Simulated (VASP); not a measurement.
# A slab model of 1T-GeClI monolayer, part 3 of 3

Aim: model 1T-GeClI monolayer by a slab and find how far its highest filled level lies below the vacuum.

VASP 6.6.1; PBE; plane waves and PAW (I, Ge, Cl).

So far. Step 3 (Potential and states of the slab): The vacuum level lies 6.89 eV above the highest filled level at the upper face; the two faces differ by 0.66 eV, the step that the slab's dipole of 0.054 e·Å makes. Step 4 (The slab in a field, field -0.1): Energy at zero smearing: -9.49522 eV.

### 5. The slab in a field, field 0.1

The input, INCAR:

```
SYSTEM = GeICl
PREC = Normal
ENCUT = 300
EDIFF = 1E-06
NELM = 120
ISMEAR = -1
SIGMA = 0.05
LREAL = .FALSE.
ALGO = Fast
GGA = PE
NBANDS = 15
LORBIT = 11
LWAVE = .FALSE.
LCHARG = .FALSE.
KPAR = 2
IDIPOL = 3
LDIPOL = .TRUE.
DIPOL = 0.5 0.5 0.504
EFIELD = 0.1
LVHAR = .TRUE.
```

The input, POSCAR:

```
GeICl
1.0
    4.1332432527      0.0000000000      0.0000000000
   -2.0666216263      3.5794936568      0.0000000000
    0.0000000000      0.0000000000     20.3008001343
I Ge Cl
1 1 1
Direct
    0.6666666667      0.3333333333      0.4219387722
    0.0000000000      0.0000000000      0.5125364027
    0.3333333333      0.6666666667      0.5781338294
```

The input, KPOINTS:

```
Automatic mesh
0
Gamma
12 12 1
0 0 0
```

PAW data sets: I, Ge and Cl (PBE family, release 64).

Started as:

```console
> mpirun -np 2 vasp_std
```

The program printed:

```text
[... set-up lines as in an earlier step ...]
 entering main loop
       N       E                     dE             d eps       ncg     rms          rms(c)
DAV:   1     0.114965554428E+03    0.11497E+03   -0.43030E+03   570   0.545E+02
DAV:   2     0.630383668840E+01   -0.10866E+03   -0.10288E+03   955   0.128E+02
DAV:   3    -0.943733001512E+01   -0.15741E+02   -0.15624E+02   689   0.614E+01
DAV:   4    -0.981768762490E+01   -0.38036E+00   -0.38006E+00   720   0.121E+01
DAV:   5    -0.982433730712E+01   -0.66497E-02   -0.66495E-02   836   0.162E+00    0.509E+00
RMM:   6    -0.950976455025E+01    0.31457E+00   -0.46783E-01   667   0.294E+00    0.298E+00
RMM:   7    -0.950506232661E+01    0.47022E-02   -0.12605E-01   679   0.154E+00    0.134E+00
RMM:   8    -0.950458541214E+01    0.47691E-03   -0.15378E-02   734   0.759E-01    0.165E-01
RMM:   9    -0.950489916311E+01   -0.31375E-03   -0.15387E-03   768   0.258E-01    0.944E-02
RMM:  10    -0.950555139488E+01   -0.65223E-03   -0.67254E-04   694   0.160E-01    0.610E-02
RMM:  11    -0.950558860459E+01   -0.37210E-04   -0.16513E-04   765   0.782E-02    0.135E-02
RMM:  12    -0.950569215596E+01   -0.10355E-03   -0.39808E-05   730   0.392E-02    0.103E-02
RMM:  13    -0.950585189038E+01   -0.15973E-03   -0.45152E-05   692   0.327E-02    0.562E-03
RMM:  14    -0.950589254151E+01   -0.40651E-04   -0.16410E-05   658   0.173E-02    0.307E-03
RMM:  15    -0.950592095173E+01   -0.28410E-04   -0.71817E-06   663   0.117E-02    0.210E-03
RMM:  16    -0.950593171095E+01   -0.10759E-04   -0.24389E-06   606   0.662E-03    0.222E-03
RMM:  17    -0.950594762546E+01   -0.15915E-04   -0.15498E-06   584   0.478E-03    0.864E-04
RMM:  18    -0.950594840032E+01   -0.77486E-06   -0.25622E-07   421   0.236E-03
   1 F= -.95059484E+01 E0= -.95059484E+01  d E =-.320956E-10
```

Run time: 19 s. Hardware: 2 MPI ranks of AMD EPYC 7R43, shared host; peak memory 0.31 GiB; 36 s of CPU time.

Parts of OUTCAR (step 5):

```text
   NELECT =      18.0000    total number of electrons

 dipolmoment           0.000000      0.000000      0.092684 electrons x Angstroem

 E-fermi :  -2.8377

 k-point     1 :       0.0000    0.0000    0.0000
  band No.  band energies     occupation
    ...
      5      -6.0288      2.00000
      6      -5.4760      2.00000
      7      -4.5675      2.00000
      8      -4.3110      2.00000
      9      -4.3110      2.00000
     10      -1.4455      0.00000
     11      -0.5461      0.00000
     12      -0.5460      0.00000
     13       1.9391      0.00000
     14       2.2054      0.00000
    ...

  Total       -0.0615325     -0.0615325     -0.0763269     -0.0000000      0.0000000      0.0000000
  in kB       -0.3282383     -0.3282383     -0.4071576     -0.0000000      0.0000000      0.0000000
  external PRESSURE =      -0.3545447 kB  Pullay stress =       0.0000000 kB

 POSITION                                       TOTAL-FORCE (eV/Angst)
 -----------------------------------------------------------------------------------
      2.06662      1.19316      8.56569        -0.000000      0.000000      0.020213
      0.00000      0.00000     10.40490         0.000000      0.000000     -0.056101
     -0.00000      2.38633     11.73658        -0.000000     -0.000000      0.035888
 -----------------------------------------------------------------------------------
    total drift:                                0.000003      0.000003      0.001637

  FREE ENERGIE OF THE ION-ELECTRON SYSTEM (eV)
  ---------------------------------------------------
  free  energy   TOTEN  =        -9.5059484003 eV

  energy  without entropy=       -9.5059484003  energy(sigma->0) =       -9.50594840

 vacuum level on the upper side and lower side of the slab         2.133         2.932

[... 8 parts as in an earlier step ...]

[... 9 further parts left out ...]
```

Numbers from this step:

| Property | Result |
| --- | --- |
| free energy (TOTEN) | -9.506 eV |
| Fermi energy | -2.838 eV |
| dipole moment | 0, 0, 0.09268 e·Å |
| gap on the k-mesh | 2.564 eV |
| least direct gap on the k-mesh | 2.865 eV |

Zero at the Fermi level. The planar average of the electrostatic potential by height:

```
height (Å)  planar average of the electrostatic potential (eV)
         0                                                5.37
         2                                                5.61
         4                                                5.41
         6                                                5.19
         8                                               -5.24
        10                                               -3.37
        12                                               -4.47
        14                                                5.54
        16                                                5.36
        18                                                5.16
        20                                                5.02
```

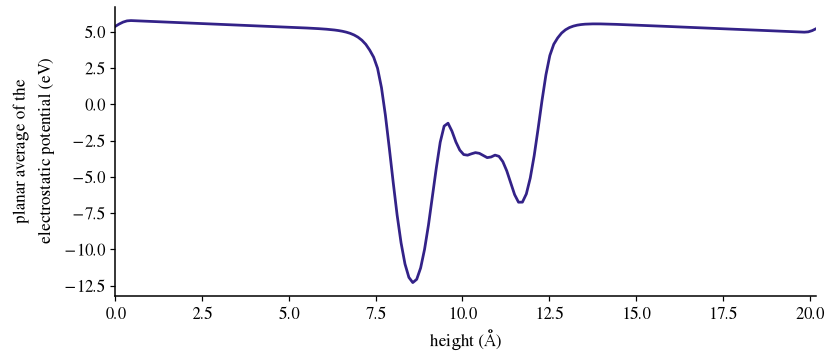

Planar average of the electrostatic potential against height.

Force by atom:

```
atom  x (eV/Å)  y (eV/Å)  z (eV/Å)    size
  I1    0.0000    0.0000    0.0202  0.0202
 Ge2    0.0000    0.0000   -0.0561  0.0561
 Cl3    0.0000    0.0000    0.0359  0.0359
```

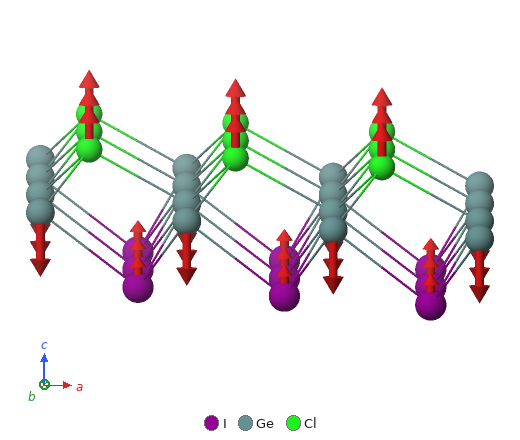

Force as arrows, the longest 0.0561 eV/Å. 3×3×1 cells are drawn. Some periodic images of atoms are drawn too.

Energy at zero smearing: -9.50595 eV.

### 6. Derived quantities

This step: slab, PBE; plane waves and PAW (VASP 6.6.1).

Derived from the runs above.

This step gave:

| Item | Value |
| --- | --- |
| polarisability per area of the slab or monolayer | 0.3849 Å |
| ionisation potential at the upper face | 6.894 eV |

VASP counts both for electrons: a positive EFIELD is a field along -c, and a positive dipole, in electrons times A, points along -c. Field, by row:

```
EFIELD (eV/Å)  dipole along z (e Å)  energy change (eV)
         -0.1               0.01359            0.003376
            0               0.05355                   0
          0.1               0.09268            -0.00735
```

The polarisability is the slope of the dipole against the field, as a volume for each unit of area.

### 7. Slab, other settings: ISYM = -1

This step: PBE; plane waves and PAW (I, Ge, Cl) (VASP 6.6.1).

The run is repeated with some settings moved, to see what they change.

Edit INCAR of step 5 so:

```diff
@@ -3,3 +3,3 @@
 ENCUT = 300
-EDIFF = 1E-06
+EDIFF = 1E-05
 NELM = 120
@@ -18,3 +18,4 @@
 DIPOL = 0.5 0.5 0.504
-EFIELD = 0.1
 LVHAR = .TRUE.
+LVACPOTAV = .TRUE.
+ISYM = -1
```

POSCAR is that of step 5.

KPOINTS is that of step 5.

Started as:

```console
> mpirun -np 2 vasp_std
```

The program printed:

```text
[... set-up lines as in an earlier step ...]
 entering main loop
       N       E                     dE             d eps       ncg     rms          rms(c)
DAV:   1     0.114661668587E+03    0.11466E+03   -0.42752E+03  4328   0.545E+02
DAV:   2     0.640195864825E+01   -0.10826E+03   -0.10226E+03  7141   0.128E+02
DAV:   3    -0.941431818204E+01   -0.15816E+02   -0.15679E+02  5090   0.612E+01
DAV:   4    -0.977740111893E+01   -0.36308E+00   -0.36267E+00  5579   0.119E+01
DAV:   5    -0.978422084225E+01   -0.68197E-02   -0.68196E-02  6187   0.163E+00    0.494E+00
RMM:   6    -0.949871226394E+01    0.28551E+00   -0.44894E-01  4891   0.289E+00    0.301E+00
RMM:   7    -0.949890044162E+01   -0.18818E-03   -0.12710E-01  5055   0.155E+00    0.127E+00
RMM:   8    -0.949796412513E+01    0.93632E-03   -0.16478E-02  5340   0.761E-01    0.164E-01
RMM:   9    -0.949796025265E+01    0.38725E-05   -0.13522E-03  5748   0.248E-01    0.762E-02
RMM:  10    -0.949829450710E+01   -0.33425E-03   -0.51883E-04  5424   0.140E-01    0.357E-02
RMM:  11    -0.949838502339E+01   -0.90516E-04   -0.11281E-04  5497   0.689E-02    0.103E-02
RMM:  12    -0.949849643162E+01   -0.11141E-03   -0.38778E-05  4777   0.380E-02    0.430E-03
RMM:  13    -0.949852788966E+01   -0.31458E-04   -0.12998E-05  3870   0.201E-02    0.322E-03
RMM:  14    -0.949856153260E+01   -0.33643E-04   -0.68090E-06  3837   0.134E-02    0.209E-03
RMM:  15    -0.949858916293E+01   -0.27630E-04   -0.54090E-06  3965   0.105E-02    0.110E-03
RMM:  16    -0.949860292623E+01   -0.13763E-04   -0.21535E-06  3375   0.652E-03    0.732E-04
RMM:  17    -0.949860821896E+01   -0.52927E-05   -0.34117E-07  2350   0.430E-03
 [... a notice as in an earlier step ...]

   1 F= -.94986082E+01 E0= -.94986082E+01  d E =-.883886E-10
```

Run time: 1.7 min. Hardware: 2 MPI ranks; peak memory 0.77 GiB; 3.3 min of CPU time.

From OUTCAR (step 7):

```text
   k-points           NKPTS =    144   k-points in BZ     NKDIM =    144   number of bands    NBANDS=     15

   NELECT =      18.0000    total number of electrons

 dipolmoment           0.000000      0.000000      0.052997 electrons x Angstroem

 E-fermi :  -2.9101

 k-point     1 :       0.0000    0.0000    0.0000
  band No.  band energies     occupation
    ...
      5      -6.0300      2.00000
      6      -5.4770      2.00000
      7      -4.5954      2.00000
      8      -4.3394      2.00000
      9      -4.3394      2.00000
     10      -1.4633      0.00000
     11      -0.5630      0.00000
     12      -0.5630      0.00000
     13       1.7131      0.00000
     14       2.4277      0.00000
    ...

  Total       -0.0711841     -0.0727718     -0.0710280     -0.0013742      0.0000056     -0.0000097
  in kB       -0.3797239     -0.3881931     -0.3788913     -0.0073305      0.0000300     -0.0000515
  external PRESSURE =      -0.3822694 kB  Pullay stress =       0.0000000 kB

 POSITION                                       TOTAL-FORCE (eV/Angst)
 -----------------------------------------------------------------------------------
      2.06662      1.19316      8.56569         0.000006     -0.000003      0.004410
      0.00000      0.00000     10.40490         0.000003     -0.000002     -0.017650
     -0.00000      2.38633     11.73658        -0.000009      0.000005      0.013240
 -----------------------------------------------------------------------------------
    total drift:                               -0.000007      0.000005      0.002653

  FREE ENERGIE OF THE ION-ELECTRON SYSTEM (eV)
  ---------------------------------------------------
  free  energy   TOTEN  =        -9.4986082190 eV

  energy  without entropy=       -9.4986082189  energy(sigma->0) =       -9.49860822

 vacuum level on the upper side and lower side of the slab         2.864         2.208

[... 5 parts as in an earlier step ...]

[... 8 further parts left out ...]
```

ISYM = -1 switches symmetry off, which costs time and should not change a single point.

Numbers from this step:

```
electronic cycles              : 17
free energy (TOTEN)            : -9.499 eV
Fermi energy                   : -2.910 eV
dipole moment                  : 0, 0, 0.05300 e·Å
vacuum levels                  : 2.864, 2.208 eV
gap on the k-mesh              : 2.565 eV
least direct gap on the k-mesh : 2.876 eV
```

Settings moved on purpose: ISYM = -1.

Against the run that it repeats, EDIFF and NBANDS also differ.

The two runs compared:

```
                    quantity  this run  the run it repeats  difference
energy at zero smearing (eV)   -9.4986             -9.4986     -9.4e-6
    free energy (TOTEN) (eV)   -9.4986             -9.4986     -9.4e-6
           Fermi energy (eV)   -2.9101             -2.9108      7.0e-4
           electronic cycles        17                  19          -2
```

The energy stays within 0.1 meV an atom.

### 8. Summary of results

* ionisation potential of the clean slab: 6.89 eV
* polarisability per area of the slab or monolayer: 0.385 Å

In words: The ionisation potential is 6.89 eV at the upper face and 6.24 eV at the lower. The atom that ends on top (Cl) moved outwards by 0.44 Å, counted from the mean of all atoms. Semilocal band edges put the ionisation potential too low and the gap too small. Spin-orbit coupling is left out, which matters for the heavy elements here. The slab has a gap, so the level below the vacuum is counted from the highest filled level.

[Lines on the potential files, build, host, timing and source positions are cut from VASP's logs without a mark.]

[Logs are printed without paths, hosts, clocks, repeated set-up lines and the standing remarks that a program may print on its own settings, such as how far it seeks lower states.]

[Hosts, paths, dates, database ids (printed as entryN), source tags and the programs' standing remarks are cut or masked in the printed files.]

[Runs that stopped without an error message from VASP are left out.]

[In band tables of VASP the shares of atoms and orbitals are scaled to a sum of 1 inside the atoms' spheres.]
